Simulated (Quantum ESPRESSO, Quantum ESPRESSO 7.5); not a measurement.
**1T-BiTeBr, 1 layer, stepped through the field along the normal**

Aim: how the results for 1T-BiTeBr, 1 layer change with the field along the normal.

Main program and level: Quantum ESPRESSO 7.5; plane-wave DFT, PBE, PseudoDojo fully relativistic norm-conserving pseudopotentials (geometry by pw.x at PBE-D3(BJ), GBRV ultrasoft).

### Step 1. The starting structure

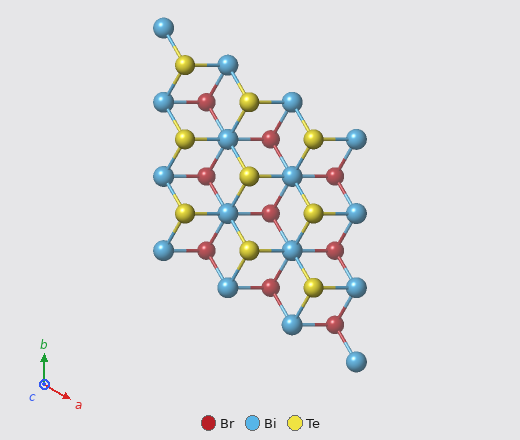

Start, viewed from above; bromine red, bismuth blue, tellurium yellow. 3×3×1 cells are drawn. Some periodic images of atoms are drawn too.

The cell holds 3 atoms: 1 Br, 1 Bi and 1 Te. Cell: a = 4.296 Å, b = 4.296 Å, c = 20.111 Å, α = 90.0°, β = 90.0°, γ = 120.0°. It derives from BiTeBr. Vacuum lies along c.

Set-up: Cell and atoms are relaxed without a field with a D3(BJ) correction and then held. Sawtooth field with dipole correction, 17 Å of vacuum in the starting cell, Fermi-Dirac smearing of 0.002 Ry; bands along a path at each field. Spin-orbit coupling with fully relativistic files.

Members -0.1, 0.2 and -0.2 took the same steps and show in the table alone.

This sheet is a model structure: its symmetry is held, and its stability is not tested here.

### Step 2. Variable-cell relaxation of the reference

What the set-up leaves free in this member is relaxed.

File ref.relax.in:

```
&control
  prefix = 'ref.relax'
  outdir = './out'
  pseudo_dir = './pseudo'
  nstep = 80
  forc_conv_thr = 0.0004
  calculation = 'vc-relax'
  etot_conv_thr = 1e-06
/
&system
  ibrav = 0
  nat = 3
  ntyp = 3
  ecutwfc = 50
  ecutrho = 250
  vdw_corr = 'grimme-d3'
  dftd3_version = 4
  occupations = 'smearing'
  smearing = 'fd'
  degauss = 0.004
/
&electrons
  conv_thr = 1e-09
  mixing_beta = 0.4
  electron_maxstep = 120
  mixing_mode = 'plain'
/
&ions
/
&cell
  cell_dofree = '2Dxy'
  press_conv_thr = 0.3
/
ATOMIC_SPECIES
  Br  79.9040  br_pbe_v1.4.uspp.F.UPF
  Bi  208.9804  bi_pbe_v1.uspp.F.UPF
  Te  127.6000  te_pbe_v1.uspp.F.UPF
CELL_PARAMETERS angstrom
  4.29650000000000 0.00000000000000 0.00000000000000
  -2.14825000000000 3.72087814735984 0.00000000000000
  0.00000000000000 0.00000000000000 20.11082310012416
ATOMIC_POSITIONS crystal
  Br  0.666666666700 0.333333333300 0.422657986582
  Bi  0.000000000000 0.000000000000 0.495460861673
  Te  0.333333333300 0.666666666700 0.577342013418
K_POINTS automatic
  6 6 1 0 0 0
```

Command:

```sh
> OMP_NUM_THREADS=1 mpirun -n 4 pw.x -nk 2 -in ref.relax.in > ref.relax.out
```

The log of the run:

```text
Program PWSCF v.7.5 starts
[citation notice left out]

     Parallel version (MPI & OpenMP), running on       4 processor cores
     Number of MPI processes:                 4
     Threads/MPI process:                     1

     MPI processes distributed on     1 nodes
[...]
Current dimensions of program PWSCF are:
     Max number of different atomic species (ntypx) = 10
     Max number of k-points (npk) =  40000
     Max angular momentum in pseudopotentials (lmaxx) =  4
     Message from routine setup:
     using ibrav=0 with symmetry is DISCOURAGED, use correct ibrav instead

     K-points division:     npool     =       2
     R & G space division:  proc/nbgrp/npool/nimage =       2
     Subspace diagonalization in iterative solution of the eigenvalue problem:
     a serial algorithm will be used

     Parallelization info
     --------------------
     sticks:   dense  smooth     PW     G-vecs:    dense   smooth      PW
     Min         571     456    126                72410    51840    7956
     Max         576     457    127                72411    51855    7975
     Sum        1147     913    253               144821   103695   15931

     Using Slab Decomposition

     bravais-lattice index     =            0
     lattice parameter (alat)  =       8.1192  a.u.
     unit-cell volume          =    2169.6352 (a.u.)^3
     number of atoms/cell      =            3
     number of atomic types    =            3
     number of electrons       =        28.00
     number of Kohn-Sham states=           18
     kinetic-energy cutoff     =      50.0000  Ry
     charge density cutoff     =     250.0000  Ry
     scf convergence threshold =      1.0E-09
     mixing beta               =       0.4000
     number of iterations used =            8  plain     mixing
     energy convergence thresh.=      1.0E-06
     force convergence thresh. =      4.0E-04
     press convergence thresh. =      3.0E-01
     Exchange-correlation= SLA  PW   PBE  PBE
                           (   1   4   3   4   0   0   0)
     nstep                     =           80

     celldm(1)=   8.119208  celldm(2)=   0.000000  celldm(3)=   0.000000
     celldm(4)=   0.000000  celldm(5)=   0.000000  celldm(6)=   0.000000

     crystal axes: (cart. coord. in units of alat)
               a(1) = (   1.000000   0.000000   0.000000 )
               a(2) = (  -0.500000   0.866025   0.000000 )
               a(3) = (   0.000000   0.000000   4.680746 )

     reciprocal axes: (cart. coord. in units 2 pi/alat)
               b(1) = (  1.000000  0.577350 -0.000000 )
               b(2) = (  0.000000  1.154701  0.000000 )
               b(3) = (  0.000000 -0.000000  0.213641 )

     PseudoPot. # 1 for Br read from file:
     ./pseudo/br_pbe_v1.4.uspp.F.UPF
     Pseudo is Ultrasoft + core correction, Zval =  7.0
     Generated by new atomic code, or converted to UPF format
     Using radial grid of  879 points,  6 beta functions with:
                l(1) =   0
                l(2) =   0
                l(3) =   1
                l(4) =   1
                l(5) =   2
                l(6) =   2
     Q(r) pseudized with  8 coefficients,  rinner =    1.100   1.100   1.100
                                                       1.100   1.100

     PseudoPot. # 2 for Bi read from file:
     ./pseudo/bi_pbe_v1.uspp.F.UPF
     Pseudo is Ultrasoft + core correction, Zval = 15.0
     Generated by new atomic code, or converted to UPF format
     Using radial grid of  899 points,  6 beta functions with:
                l(1) =   0
                l(2) =   0
                l(3) =   1
                l(4) =   1
                l(5) =   2
                l(6) =   2
     Q(r) pseudized with  6 coefficients,  rinner =    1.000   1.000   1.000
                                                       1.000   1.000

     PseudoPot. # 3 for Te read from file:
     ./pseudo/te_pbe_v1.uspp.F.UPF
     Pseudo is Ultrasoft + core correction, Zval =  6.0
     Generated by new atomic code, or converted to UPF format
     Using radial grid of  891 points,  5 beta functions with:
                l(1) =   0
                l(2) =   0
                l(3) =   1
                l(4) =   1
                l(5) =   2
     Q(r) pseudized with  6 coefficients,  rinner =    1.800   1.800   1.800
                                                       1.800   1.800

     atomic species   valence    mass     pseudopotential
     Br                7.00    79.90400     Br( 1.00)
     Bi               15.00   208.98040     Bi( 1.00)
     Te                6.00   127.60000     Te( 1.00)

      6 Sym. Ops. (no inversion) found

   Cartesian axes

     site n.     atom                  positions (alat units)
         1        Br     tau(   1) = (   0.5000000   0.2886751   1.9783545  )
         2        Bi     tau(   2) = (   0.0000000   0.0000000   2.3191262  )
         3        Te     tau(   3) = (  -0.0000000   0.5773503   2.7023910  )

     --------------------------------------------
     DFT-D3 Dispersion Correction (3-body terms):
     --------------------------------------------
       Reference C6 values for interpolation:

         atom   Coordination number   C6
         Br         0.000           334.26
         Br         0.997           338.48
         Te         0.000           851.07
         Te         0.981           850.20
         Te         1.964           837.16
         Bi         0.000          1235.06
         Bi         0.982          1188.09
         Bi         1.966          1132.10
         Bi         2.950          1067.76

       Values used:

         atom   Coordination number  R0_AB[au]  C6      C8
         Br         2.955            3.181    338.47  21401.43
         Bi         6.049            3.890   1067.76 147315.96
         Te         3.046            3.676    837.16  84978.06

         Molecular C6 ( Ry / a.u.^6 ) =      6384.53

     number of k points=     7  Fermi-Dirac smearing, width (Ry)=  0.0040
                       cart. coord. in units 2pi/alat
        k(    1) = (   0.0000000   0.0000000   0.0000000), wk =   0.0555556
        k(    2) = (   0.0000000   0.1924501   0.0000000), wk =   0.3333333
        k(    3) = (   0.0000000   0.3849002   0.0000000), wk =   0.3333333
        k(    4) = (   0.0000000  -0.5773503   0.0000000), wk =   0.1666667
        k(    5) = (   0.1666667   0.2886751   0.0000000), wk =   0.3333333
        k(    6) = (   0.1666667   0.4811252   0.0000000), wk =   0.6666667
        k(    7) = (   0.3333333   0.5773503   0.0000000), wk =   0.1111111

[...]
number of bfgs steps    =   3
[...]
new trust radius        =       0.1561763551 bohr
[...]
!    total energy              =    -258.78185085 Ry
[...]
Total force =     0.009407     Total SCF correction =     0.000035
[...]
number of bfgs steps    =   4
[...]
new trust radius        =       0.0434742252 bohr
[...]
!    total energy              =    -258.78212709 Ry
[...]
Total force =     0.003755     Total SCF correction =     0.000010
[...]
number of bfgs steps    =   5
[...]
new trust radius        =       0.0140791148 bohr
[...]
!    total energy              =    -258.78220962 Ry
[...]
Total force =     0.002258     Total SCF correction =     0.000024
[...]
number of bfgs steps    =   6
[...]
new trust radius        =       0.0154870263 bohr
[...]
!    total energy              =    -258.78234160 Ry
[...]
Total force =     0.000882     Total SCF correction =     0.000002
[...]
number of bfgs steps    =   7
[...]
new trust radius        =       0.0232305394 bohr
[...]
!    total energy              =    -258.78257787 Ry
[...]
Total force =     0.001483     Total SCF correction =     0.000004
[...]
number of bfgs steps    =   8
[...]
new trust radius        =       0.0348458091 bohr
[...]
!    total energy              =    -258.78285653 Ry
[...]
Total force =     0.003222     Total SCF correction =     0.000011
[...]
number of bfgs steps    =   9
[...]
new trust radius        =       0.0522687137 bohr
[...]
!    total energy              =    -258.78315513 Ry
[...]
Total force =     0.004655     Total SCF correction =     0.000006
[...]
number of bfgs steps    =  10
[...]
new trust radius        =       0.0682899579 bohr
[...]
!    total energy              =    -258.78335239 Ry
[...]
Total force =     0.004688     Total SCF correction =     0.000006
[...]
number of bfgs steps    =  11
[...]
new trust radius        =       0.0095893310 bohr
[...]
!    total energy              =    -258.78339143 Ry
[...]
Total force =     0.003100     Total SCF correction =     0.000018
[...]
number of bfgs steps    =  12
[...]
new trust radius        =       0.0113343509 bohr
[...]
!    total energy              =    -258.78341032 Ry
[...]
Total force =     0.000839     Total SCF correction =     0.000003
[...]
number of bfgs steps    =  13
[...]
new trust radius        =       0.0020917275 bohr
[...]
Self-consistent Calculation

     iteration #  1     ecut=    50.00 Ry     beta= 0.40
     Davidson diagonalization with overlap
     ethr =  1.00E-06,  avg # of iterations =  2.0

     Threshold (ethr) on eigenvalues was too large:
     Diagonalizing with lowered threshold

     Davidson diagonalization with overlap
     ethr =  2.80E-09,  avg # of iterations =  4.9

     negative rho (up, down):  4.444E-02 0.000E+00

     total cpu time spent up to now is      245.0 secs

     total energy              =    -258.78341119 Ry
     estimated scf accuracy    <       0.00000017 Ry

[...]
iteration #  7     ecut=    50.00 Ry     beta= 0.40
[...]
negative rho (up, down):  4.444E-02 0.000E+00

[...]
End of self-consistent calculation

          k = 0.0000 0.0000 0.0000 ( 12835 PWs)   bands (ev):

   -24.7894 -24.7894 -24.7789 -24.7727 -24.7727 -16.5472 -14.0674 -10.4125
    -4.1799  -3.9350  -3.9350  -2.8299  -2.5887  -2.5887  -0.7038   0.2252
     0.2252   2.8105

          k =-0.0000 0.1936 0.0000 ( 12936 PWs)   bands (ev):

   -24.7911 -24.7848 -24.7765 -24.7755 -24.7733 -16.4546 -13.8831 -10.5818
    -4.7875  -4.2861  -4.1803  -3.5124  -2.7927  -2.4662  -0.2091   0.5946
     0.6967   3.1240

          k =-0.0000 0.3871 0.0000 ( 12976 PWs)   bands (ev):

   -24.7962 -24.7811 -24.7768 -24.7732 -24.7700 -16.2590 -13.3786 -11.1261
    -5.8262  -4.8254  -4.6105  -3.5908  -3.0754  -2.9998   0.0302   1.0079
     1.2481   3.2055

          k = 0.0000-0.5807 0.0000 ( 13030 PWs)   bands (ev):

   -24.7993 -24.7833 -24.7761 -24.7698 -24.7668 -16.1554 -12.9400 -11.6228
    -6.2251  -4.9558  -4.8002  -3.6908  -3.2359  -3.1875   0.1488   1.1004
     1.1337   2.9294

          k = 0.1676 0.2903 0.0000 ( 12931 PWs)   bands (ev):

   -24.7923 -24.7814 -24.7790 -24.7748 -24.7708 -16.3098 -13.5316 -10.9476
    -5.3052  -5.2041  -4.3840  -3.5913  -3.3217  -2.5286   0.4019   0.6017
     1.2728   3.4948

          k = 0.1676 0.4839 0.0000 ( 12955 PWs)   bands (ev):

   -24.7944 -24.7812 -24.7791 -24.7734 -24.7673 -16.1578 -12.9475 -11.5913
    -5.9854  -5.3597  -4.9284  -3.7508  -3.3918  -2.8648   0.6043   0.9384
     1.3537   3.5150

[...]
the Fermi energy is    -1.5279 ev

!    total energy              =    -258.78341126 Ry
     estimated scf accuracy    <          3.4E-12 Ry
     smearing contrib. (-TS)   =      -0.00000000 Ry
     internal energy E=F+TS    =    -258.78341126 Ry

     The total energy is F=E-TS. E is the sum of the following terms:
     one-electron contribution =    -713.60250668 Ry
     hartree contribution      =     362.45486688 Ry
     xc contribution           =    -105.14675495 Ry
     ewald contribution        =     197.56546836 Ry
     DFT-D3 Dispersion         =      -0.05448488 Ry

     convergence has been achieved in   7 iterations

     negative rho (up, down):  4.444E-02 0.000E+00

     Forces acting on atoms (cartesian axes, Ry/au):

     atom    1 type  1   force =     0.00000000   -0.00000000   -0.00021513
     atom    2 type  2   force =     0.00000000   -0.00000000    0.00033505
     atom    3 type  3   force =     0.00000000    0.00000000   -0.00011992

     Total force =     0.000416     Total SCF correction =     0.000005

     Computing stress (Cartesian axis) and pressure

     negative rho (up, down):  4.444E-02 0.000E+00
          total   stress  (Ry/bohr**3)                   (kbar)     P=        0.01
   0.00000011   0.00000000   0.00000000            0.02        0.00        0.00
   0.00000000   0.00000011   0.00000000            0.00        0.02        0.00
   0.00000000   0.00000000  -0.00000011            0.00        0.00       -0.02

     Energy error            =      9.4E-07 Ry
     Gradient error          =      3.4E-04 Ry/Bohr
     Cell gradient error     =      1.6E-02 kbar

     bfgs converged in  15 scf cycles and  14 bfgs steps
     (criteria: energy <  1.0E-06 Ry, force <  4.0E-04 Ry/Bohr, cell <  3.0E-01 kbar)

     End of BFGS Geometry Optimization

     Final enthalpy           =    -258.7834112646 Ry

     File ./out/ref.relax.bfgs deleted, as requested
Begin final coordinates
     new unit-cell volume =   2145.02378 a.u.^3 (   317.85973 Ang^3 )
     density =      2.17577 g/cm^3

CELL_PARAMETERS (angstrom)
   4.272061695   0.000000000   0.000000000
  -2.136030848   3.699713955   0.000000000
   0.000000000   0.000000000  20.110823100

ATOMIC_POSITIONS (crystal)
Br               0.6666666667        0.3333333333        0.4081919705
Bi              -0.0000000000       -0.0000000000        0.4996006893
Te               0.3333333333
```

The job ended after 4.7 min (4 MPI ranks of Arm Neoverse V1, shared host; peak memory 0.84 GiB).

Step by step:

| step | energy less that of the first step (eV) | largest force (eV/Å) | volume (Å³) |
| --- | --- | --- | --- |
| 1 | 0.0000 | 1.6224 | 321.51 |
| 2 | -0.0923 | 1.3532 | 323.31 |
| 3 | -0.1733 | 1.0755 | 325.16 |
| 4 | -0.2591 | 0.6908 | 327.73 |
| 5 | -0.3176 | 0.1784 | 331.20 |
| 6 | -0.3214 | 0.0763 | 331.76 |
| 7 | -0.3225 | 0.0474 | 331.52 |
| 8 | -0.3243 | 0.0163 | 330.82 |
| 9 | -0.3275 | 0.0271 | 329.19 |
| 10 | -0.3313 | 0.0663 | 326.76 |
| 11 | -0.3353 | 0.0977 | 323.14 |
| 12 | -0.3380 | 0.0961 | 318.43 |
| 13 | -0.3386 | 0.0607 | 317.77 |
| 14 | -0.3388 | 0.0176 | 317.72 |
| 15 | -0.3388 | 0.0086 | 317.86 |
| 16 | -0.3389 | 0.0088 | 317.86 |

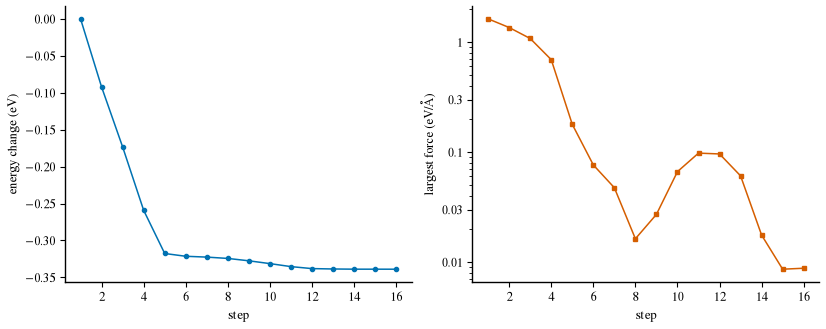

Energy and largest force along the relaxation.

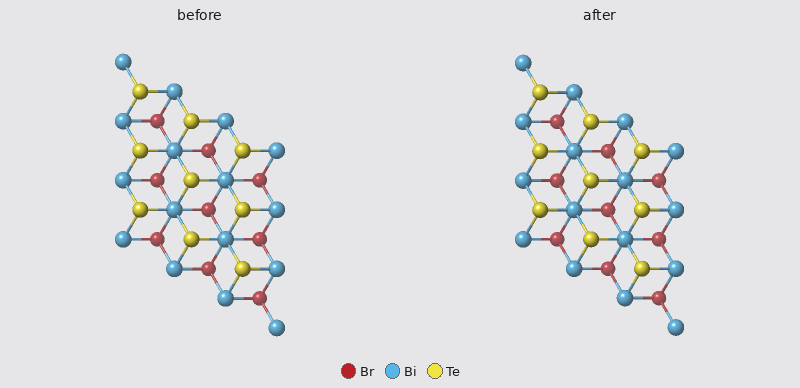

The structure before and after the relaxation, drawn at the same scale.

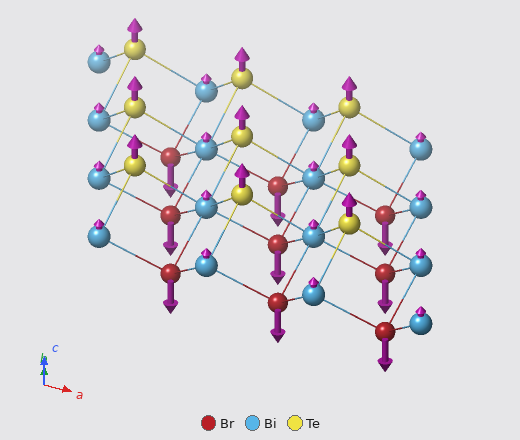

Displacements in the relaxation, exaggerated, measured against the changing cell; the longest in the cell stands for 0.29 Å. 3×3×1 cells are drawn. Some periodic images of atoms are drawn too.

| cell as run | before | after | change |
| --- | --- | --- | --- |
| a (Å) | 4.296 | 4.272 | -0.6 % |
| b (Å) | 4.296 | 4.272 | -0.6 % |

The atoms that moved most (Å, along periodic axes as changes of fractional coordinates times the final cell, across vacuum about the mean position):

```csv
atom,dx,dy,dz,length
Br1,0.000,0.000,-0.291,0.291
Te3,0.000,0.000,0.208,0.208
Bi2,0.000,0.000,0.083,0.083
```

The relaxed structure:

```
CELL_PARAMETERS angstrom
4.27206 0.00000 0.00000
-2.13603 3.69971 0.00000
0.00000 0.00000 20.11082
ATOMIC_POSITIONS crystal
Br 0.66667 0.33333 0.40819
Bi 0.00000 0.00000 0.49960
Te 0.33333 0.66667 0.58767
```

 The last row is no step: it is a fresh SCF in the final cell with a new plane-wave basis, -0 meV from the row before.

This step gave:

* free energy: -3520.9277 eV
* Fermi energy: -1.528 eV

(Continued in part 2 of 4.)

[Logs are printed without paths, hosts, clocks, repeated set-up lines and the standing remarks that a program may print on its own settings, such as how far it seeks lower states.]

[Hosts, paths, dates, database ids (printed as entryN), source tags and the programs' standing remarks are cut or masked in the printed files.]

[Maps of the electrostatic potential energy from the unnamed code leave out the sawtooth potential of an applied field or a dipole correction, so their vacuum need not be flat; planar profiles and work functions include it.]
